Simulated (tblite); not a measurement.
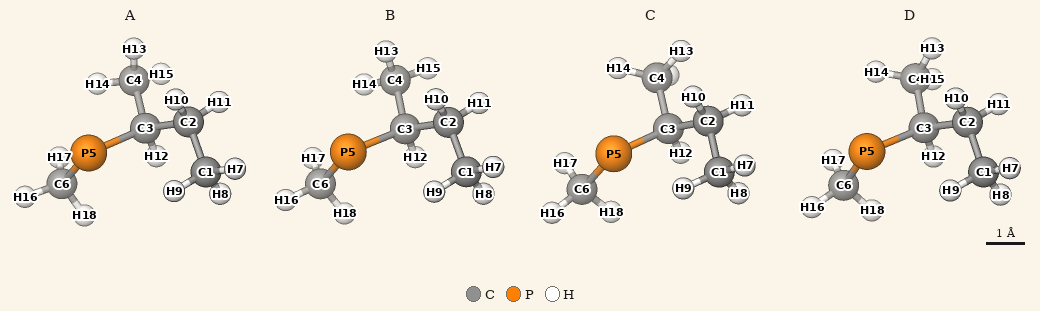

4 geometries from one relaxation of C5H12P (charge −1), in shuffled order. A ball-and-stick model, seen at a tilt.

Method: GFN2-xTB geometry optimisation, gas phase (tblite). 

> Order the frames from highest to lowest energy.

C, D, A, B. They are steps 0, 34, 49, 97, at +0.690 eV, +0.100 eV, +0.040 eV relative to the last. H13 moves most after the best rigid fit: 0.96 Å. By element the largest moves are H 0.96 Å, P 0.26 Å, C 0.20 Å. Some distances before and after: C3–P5 1.813 → 1.895 Å, P5–C6 1.795 → 1.864 Å, C6–H18 1.119 → 1.094 Å, C1–H8 1.114 → 1.090 Å. Among the angles between lasting bonds that change: C3–P5–C6 106.3° → 95.6°, P5–C6–H16 114.5° → 107.0°, C2–C1–H7 105.9° → 111.6°. Among other motions, groups turn about C3–C4 by about 55°. After 97 geometry steps the energy has fallen by 0.690 eV.

Run time: the GFN2-xTB geometry optimisation behind this (18 atoms in its input) needed 0.54 s (wall time) on one thread of Arm Neoverse V1, with a peak memory of 0.18 GiB. The host was shared with other jobs.
